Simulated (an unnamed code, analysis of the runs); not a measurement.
# A defect in a wire: (4,0) C nanotube, B and B in place of neighbours C and C, part 4 of 4

Wanted: the relaxed defect and the transmission past it, beside the channels of the perfect wire.

unnamed code; DFT PBE, plane waves, PAW; relaxation of a wire's period (the session's first sound run).

So far, conductance of the lead as this run defines it (G₀): step 3 (bands of the perfect wire) 3.00.

**5. Transmission**

This step: DFT PBE, plane waves, PAW; transmission of a junction in a wire (unnamed code).

The cell is now read as a scatterer between two semi-infinite leads, named by two sites one period apart. The scattering states in its self-consistent potential are matched to the leads' states at each energy. One point across is taken, as for a wire in vacuum.

Contents of input.yaml:

```yaml
crystal:
  lattice:
    - [9.932, 0.0, 0.0]
    - [0.0, 9.932, 0.0]
    - [0.0, 0.0, 29.5143822369]
  atoms:
    - { symbol: C, position: [0.330192775, 0.499977252, 0.00029528] }
    - { symbol: C, position: [0.499977252, 0.669761728, 0.00029528] }
    - { symbol: C, position: [0.499977252, 0.330192775, 0.00029528] }
    - { symbol: C, position: [0.669761728, 0.499977252, 0.00029528] }
    - { symbol: C, position: [0.330192775, 0.499977252, 0.047323768] }
    - { symbol: C, position: [0.499977252, 0.669761728, 0.047323768] }
    - { symbol: C, position: [0.499977252, 0.330192775, 0.047323768] }
    - { symbol: C, position: [0.669761728, 0.499977252, 0.047323768] }
    - { symbol: C, position: [0.37990611, 0.620048393, 0.071729675] }
    - { symbol: C, position: [0.37990611, 0.37990611, 0.071729675] }
    - { symbol: C, position: [0.620048393, 0.620048393, 0.071729675] }
    - { symbol: C, position: [0.620048393, 0.37990611, 0.071729675] }
    - { symbol: C, position: [0.37990611, 0.620048393, 0.118746516] }
    - { symbol: C, position: [0.37990611, 0.37990611, 0.118746516] }
    - { symbol: C, position: [0.620048393, 0.620048393, 0.118746516] }
    - { symbol: C, position: [0.620048393, 0.37990611, 0.118746516] }
    - { symbol: C, position: [0.330192775, 0.499977252, 0.143152422] }
    - { symbol: C, position: [0.499977252, 0.669761728, 0.143152422] }
    - { symbol: C, position: [0.499977252, 0.330192775, 0.143152422] }
    - { symbol: C, position: [0.669761728, 0.499977252, 0.143152422] }
    - { symbol: C, position: [0.330192775, 0.499977252, 0.190180911] }
    - { symbol: C, position: [0.499977252, 0.669761728, 0.190180911] }
    - { symbol: C, position: [0.499977252, 0.330192775, 0.190180911] }
    - { symbol: C, position: [0.669761728, 0.499977252, 0.190180911] }
    - { symbol: C, position: [0.37990611, 0.620048393, 0.214586818] }
    - { symbol: C, position: [0.37990611, 0.37990611, 0.214586818] }
    - { symbol: C, position: [0.620048393, 0.620048393, 0.214586818] }
    - { symbol: C, position: [0.620048393, 0.37990611, 0.214586818] }
    - { symbol: C, position: [0.37990611, 0.620048393, 0.261603659] }
    - { symbol: C, position: [0.37990611, 0.37990611, 0.261603659] }
[... 76 atom lines left out ...]
    - { symbol: C, position: [0.620048393, 0.620048393, 0.928872532] }
    - { symbol: C, position: [0.620048393, 0.37990611, 0.928872532] }
    - { symbol: C, position: [0.37990611, 0.620048393, 0.975889373] }
    - { symbol: C, position: [0.37990611, 0.37990611, 0.975889373] }
    - { symbol: C, position: [0.620048393, 0.620048393, 0.975889373] }
    - { symbol: C, position: [0.620048393, 0.37990611, 0.975889373] }
kpoints:
  mp_grid: { grid: [1, 1, 3] }
scf:
  occupations: { method: fermi_dirac, width: 0.05 }
hamiltonian:
  xc: pbe
output:
  transmission:
    e_range: [-1.26, 1.26]
    de: 0.035
    kmesh: [1, 1]
    reduced_basis: true
    leads: [[96, 0]]
  dos: { projected: true, e_range: [-4, 3] }
  write_potential: true
  write_density: true
  volumetric_format: npy
  elf: true
basis:
  ecutwfc: "350 eV"
```

Atom lines that are left out differ too.

On the command line:

```console
> dft run input.yaml --threads 4 --pin off --max-ram 16384MiB --backend cpu --events-out ev --progress --plain --runs-dir out
```

Numbers of over 12 decimals in the logs are rounded to 6 here.

What it wrote:

```text
[...]
Crystal: 112 atoms, lattice volume = 2911.435 Å³
Basis set: ecut = 350 eV, 43279 PW (Γ)
Bands: 335, of which v1, the nominal top of the filled ones, is band 223 counted from 1 (222 counted from 0)
Symmetry: 1 space group operations
[...]
k-points: 2 of 3 (time reversal used)
[...]
SCF iter   1: F=—  HF=-27828.245335 eV  |F-HF|=—  |Δ(HF+E_count)|=         —  Δρ=8.30e-3  dr2=5.69e0  ethr=1.77e-3  ⟨swp⟩=7.0  Hψ=3220  notcnv=0  defer=179
[...]
SCF iter  11: F=-27827.901767 eV  HF=-27827.901767 eV  |F-HF|=1.69e-9  |Δ(HF+E_count)|=   6.94e-8  Δρ=1.14e-6  dr2=4.69e-8  ethr=2.24e-11  ⟨swp⟩=27.5  Hψ=4954  notcnv=0
SCF 1 converged in 11 iterations: F = -27827.901767 eV  dr2 = 4.69e-8
[...]
transmission: 7 of 49 steps passed
transmission: 10 of 49 steps passed
[...]
transmission: 49 of 49 steps passed
WARN: The output density's exchange-correlation potential varies sharply where the density is thin. Do not read a vacuum level from v_tot or v_xc, or from such a field of the output density. On a cell that repeats whose density bears no net charge and no dipole along the vacuum's axis use v_es (v_loc + v_h of the components); under efield.dipole_correction with no amplitude use v_es + v_field, which holds any externa [...]
SCF converged after 11 iterations
Free energy (F): -27827.901767 eV
[...]
Internal energy: -27827.759817 eV  (E = F + TS)
E sigma→0 (E₀):  -27827.830792 eV
Entropy (-TS):   -0.141951 eV (-1.267 meV/atom)
Fermi energy:    -1.604827 eV
[...]
--- Band table (eV) ---
  k-point 0: bands = [... 219 lower, -1.9487, -1.9407, -1.9378, -1.8898, -1.6091, -1.3799, -1.1196, -1.0834, ... 108 higher]
  k-point 1: bands = [... 219 lower, -1.9427, -1.7944, -1.7421, -1.6164, -1.5472, -1.4187, -1.2904, -1.1806, ... 108 higher]
--- Transmission ---
  basis      : 725 plane waves across, 49 finite elements along
  points     : 1, standing for a mesh of 1 x 1
[...]
crystal 0  : C16, at the sites [96, 0], period 4.2163 Å, over 16.87 Å; its Hamiltonian steps by up to 123.2 meV: too much for a lead, lay more layers or, if its atoms are ordered, name the step of that order
[...]
filled         : 6.6 meV over the level at which it is neutral
    channels       : 3.000000e0 a spin
[...]
junction   : crystal 0 to crystal 0, 3.86 to 29.16 Å
    transmission   : 1.744332e0 a spin
    conductance    : 1.3697e14 S/m² at 300 K (1.3700e14 on every other energy)
    error estimate : 0.0 % from the energy spacing and 0.0 % from band edges of the leads and from resonances (wavevectors taken as independent; lower de), 7.8 % from the steps of its leads' Hamiltonians or their offsets (lay more layers), 0.2 % from the distance to neutral
    resistance     : 3.0570e-3 Ω µm² beyond half of each lead's own
```

Run time: 18 min. Hardware: 4 threads of Arm Neoverse V1, shared host; peak memory 6.4 GiB.

Numbers from this step:

- energy at zero smearing: -27827.8308 eV
- transmission at the energy nearest the Fermi level, one spin: 1.744
- step of the lead's Hamiltonian: 123.2 meV
- conductance of the junction: 1.744 G₀

Transmission, one spin against energy, zero at the Fermi level:

```tsv
energy (eV)	transmission, one spin
-1.225	1.72
-1.190	1.53
-1.085	2.63
-1.015	2.74
-0.910	2.79
-0.805	2.71
-0.700	2.82
-0.665	2.87
-0.595	2.85
-0.490	2.78
-0.385	2.73
-0.315	2.69
-0.210	2.30
-0.105	1.71
0.000	1.74
0.105	1.78
0.210	1.86
0.315	2.02
0.385	2.18
0.490	2.42
0.560	2.50
0.595	2.41
0.700	0.880
0.805	0.877
0.910	0.858
1.015	2.29
1.085	2.45
1.190	2.56
```

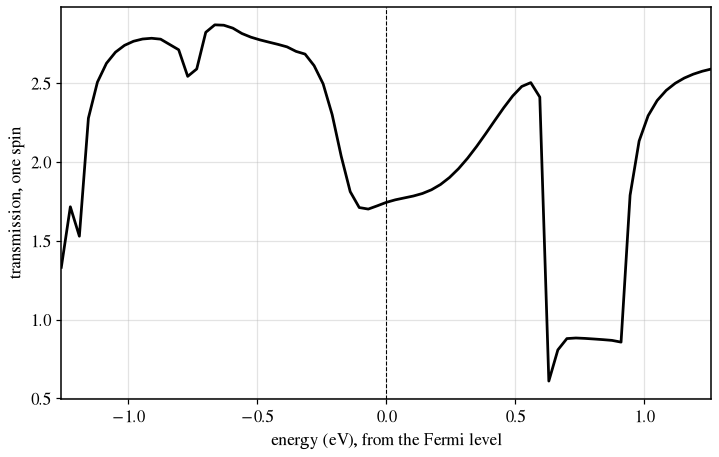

Transmission, one spin, plotted against energy.

The open channels of the lead, one spin by energy, zero at the Fermi level:

```tsv
energy (eV)	open channels of the lead, one spin
-1.2600	2
-1.0150	3
-0.7350	3
-0.4900	5
-0.2450	3
0.0000	3
0.2450	3
0.4900	3
0.7350	1
1.0150	3
1.2600	3
```

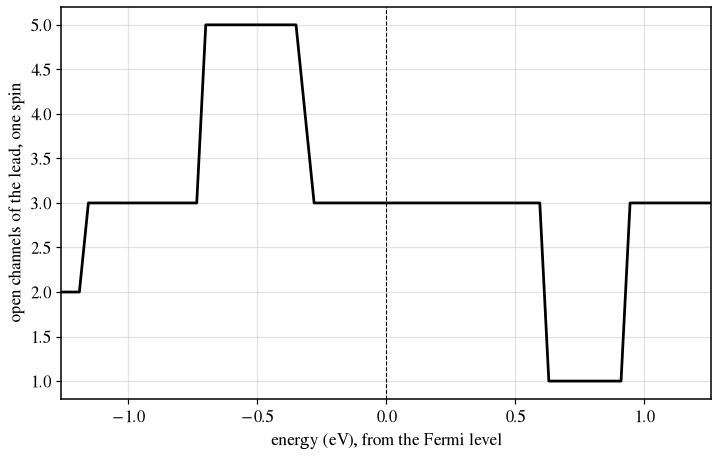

Open channels of the lead, one spin against energy.

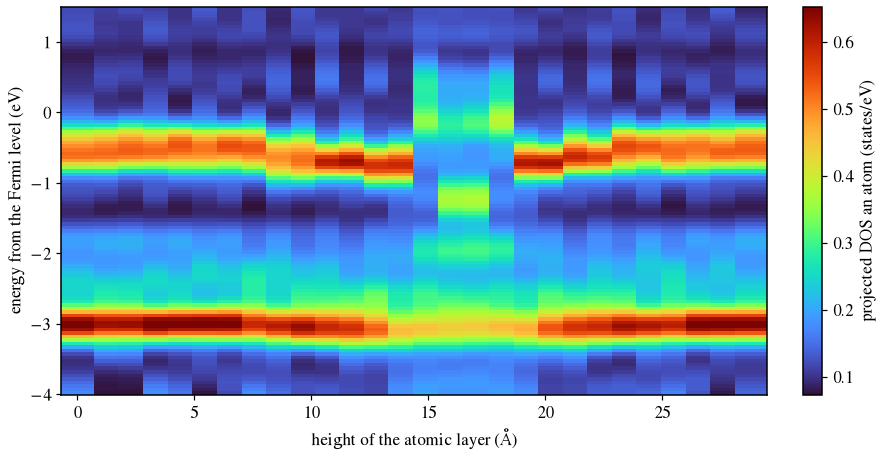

Projected DOS an atom over height of the atomic layer and energy from the Fermi level.  broadened by a Gaussian of 0.15 eV, since few k-points sample the long cell.

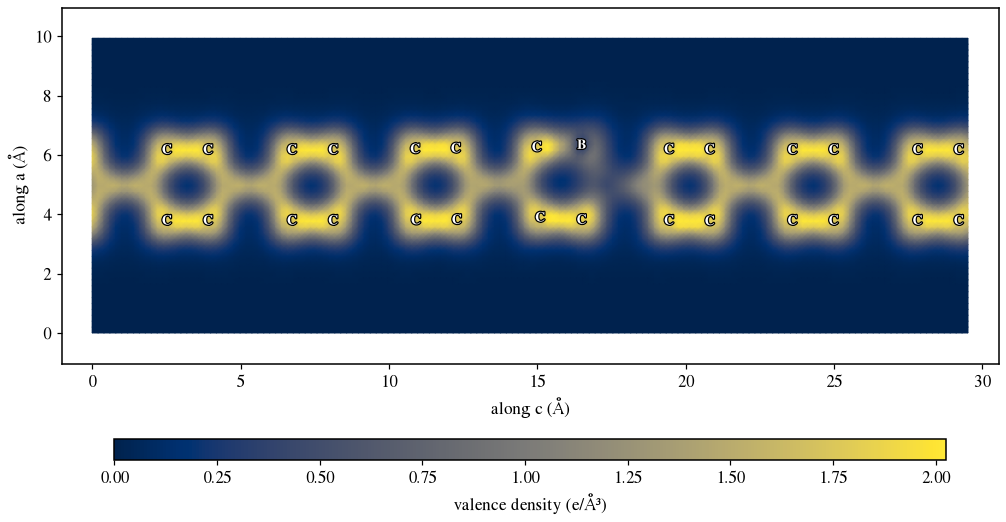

Valence density in the ca plane at fractional y = 0.369, with atoms of C and B within 0.2 Å of it. It is the smooth field of the valence electrons, not physical close to the nuclei.

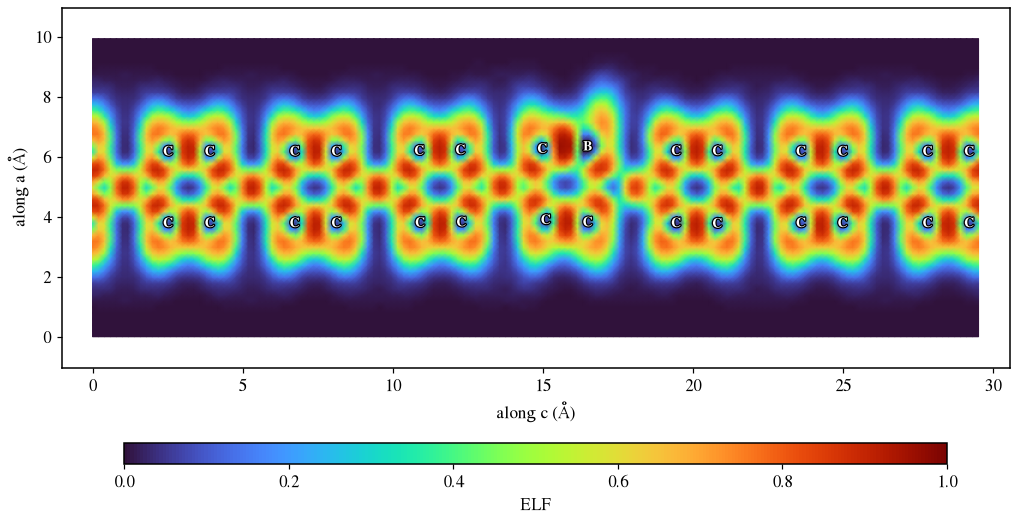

ELF in the ca plane at fractional y = 0.369, with atoms of C and B within 0.2 Å of it. It is the smooth field of the valence electrons, not physical close to the nuclei.

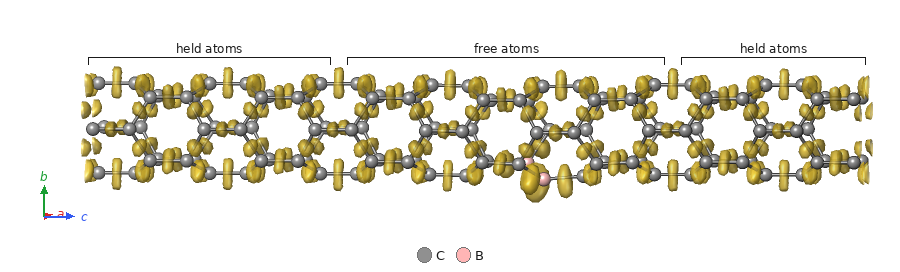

Surface of ELF = 0.85.

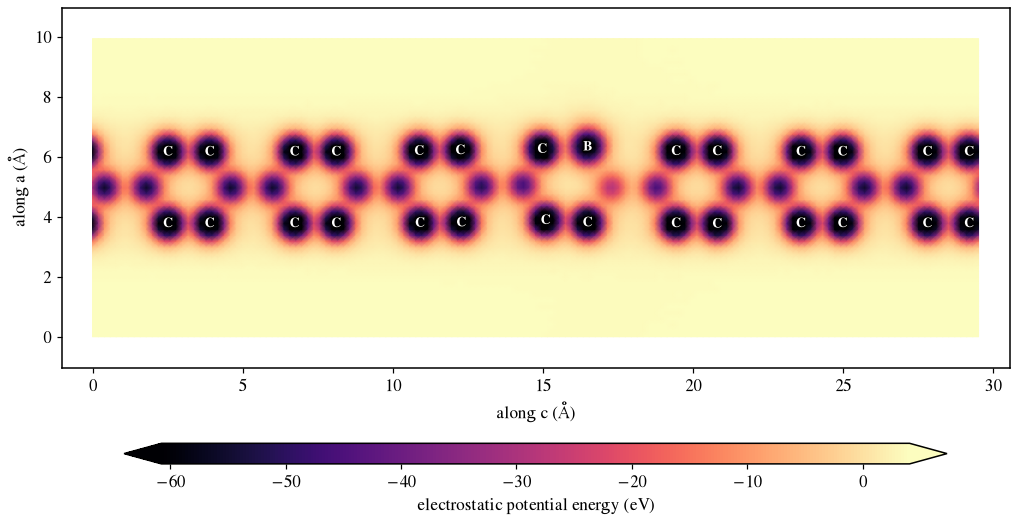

Electrostatic potential energy in the ca plane at fractional y = 0.369, with atoms of C and B within 0.2 Å of it. With pseudopotentials it is smooth inside the atoms' cores, unlike the true potential.

By hand: the program gives 1.3697 × 10^14 S/m² over the cell's cross-section of 98.64 Å² = 9.864 × 10^-19 m², so one cell conducts 1.351 × 10^-4 S. Divided by G0 = 2e²/h = 7.748 × 10^-5 S this is 1.74 G0, a resistance of 7.40 kΩ.

The conductance is 1.74 G₀, with 3 channels a spin open in the lead. The lead's Hamiltonian steps by 123.2 meV, which the program calls too much for a lead. The largest term of the program's error estimate is 8 %, from the steps of its leads' Hamiltonians or their offsets.

**6. Conductance and thermopower from T(E)**

This step: Landauer integrals over the computed T(E), interpolated linearly between its energies (analysis of the runs above).

Conductance and thermopower are moments of T(E) over the thermal window; sliding the window along E stands for a gate that leaves T(E) rigid.

Numbers from this step:

- conductance at 300 K, interpolated from T(E): 1.744 G₀
- thermopower at 300 K: -1.325 μV/K
- Lorenz number over L0: 1.013

T(E) held rigid; rough near sharp steps of T(E). Conductance at 300 K against shift of the leads' level:

```tsv
shift of the leads' level (eV)	conductance at 300 K (G₀)
-0.900	2.77
-0.800	2.68
-0.700	2.76
-0.600	2.84
-0.500	2.78
-0.350	2.69
-0.250	2.46
-0.150	1.94
-0.050	1.73
0.050	1.76
0.150	1.81
0.250	1.92
0.350	2.10
0.500	2.39
0.600	1.77
0.700	0.896
0.800	0.885
0.900	1.14
```

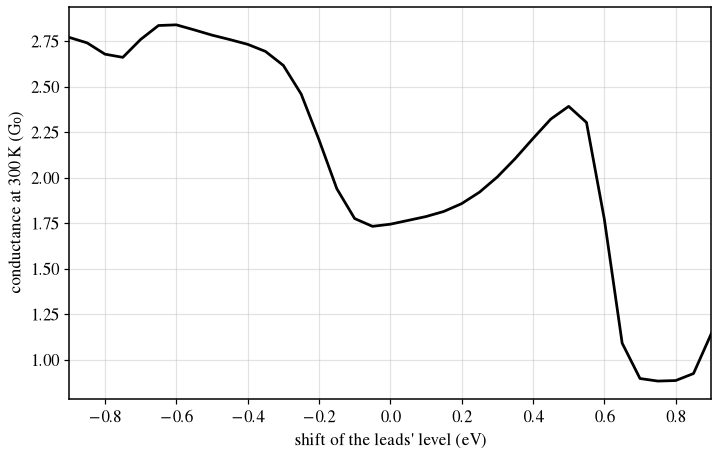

Conductance at 300 K, plotted against shift of the leads' level.

T(E) held rigid; rough near sharp steps of T(E). The thermopower at 300 K by shift of the leads' level:

```tsv
shift of the leads' level (eV)	thermopower at 300 K (μV/K)
-0.8	2.55
-0.6	0.663
-0.4	1.78
-0.2	17.5
0.0	-1.33
0.2	-4.17
0.4	-7.12
0.6	54.1
0.8	-3.52
```

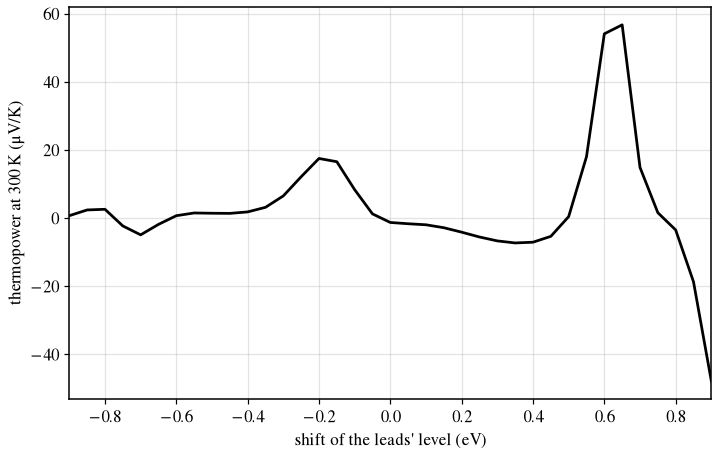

Thermopower at 300 K against shift of the leads' level.

The two levels move by half the bias each and T(E) is held rigid. Table of current from the zero-bias T(E) by bias:

```tsv
bias (V)	current from the zero-bias T(E) (μA)
0.000	0
0.100	13.5
0.200	27.2
0.300	41.3
0.400	56.4
0.500	72.8
0.600	90.2
0.700	108
0.800	127
0.900	147
1.000	167
1.100	187
1.200	206
1.300	222
1.400	237
1.500	251
1.600	264
1.700	278
1.800	293
1.900	309
```

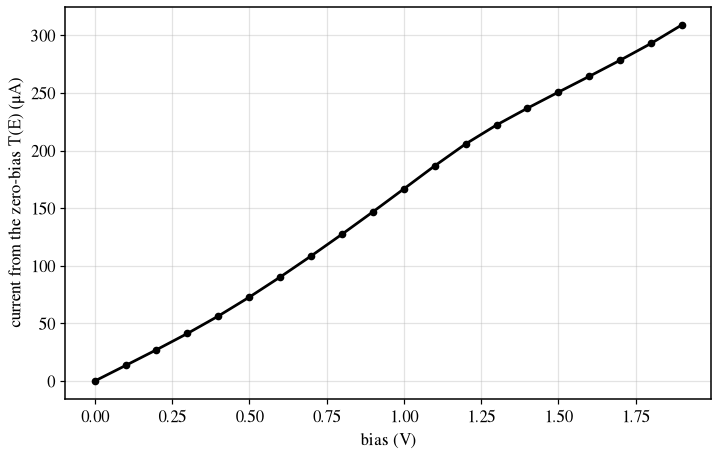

Current from the zero-bias T(E) against bias.

By hand, Mott's formula: S = −(π²k²T/3e) d ln T/dE, and π²k²T/3e = 7.33 μV/K × eV at 300 K. The computed T is 1.70 at -0.070 eV and 1.77 at +0.070 eV, so d ln T/dE ≈ 0.291 per eV and S ≈ -2.14 μV/K, against -1.33 from the integrals.

The thermopower is -1.33 μV/K. The Lorenz ratio is 1.01, where the Wiedemann-Franz law gives 1. Moving the level by up to 0.1 eV either way gives -2.0 to 8.3 μV/K.

**7. Summary of results**

| Quantity | Value |
| --- | --- |
| conductance of the perfect wire | 3.00 G₀ |
| conductance, B and B in place of neighbours C and C | 1.74 G₀ |
| thermopower, B and B in place of neighbours C and C | -1.33 μV/K |

Summed over the computed window, 71 % of the lead's open channels pass the defect; the conductance at 300 K is 1.74 G₀. With B and B in place of neighbours C and C, 58 % of the conductance of that run's own lead (3.00 G₀) is left. Transport is coherent and elastic here: the atoms are frozen, so scattering by vibrations plays no part. The free region is short: held atoms still bear up to 1.3 eV/Å after a relaxation. In 1 run the program finds the step of the lead's Hamiltonian too large, so longer leads may change the transmission. A cutoff under the files' recommended one was taken to save time; its effect on T(E) was not tested here.

[Logs are printed without paths, hosts, clocks, repeated set-up lines and the standing remarks that a program may print on its own settings, such as how far it seeks lower states.]

[Hosts, paths, dates, database ids (printed as entryN), source tags and the programs' standing remarks are cut or masked in the printed files.]
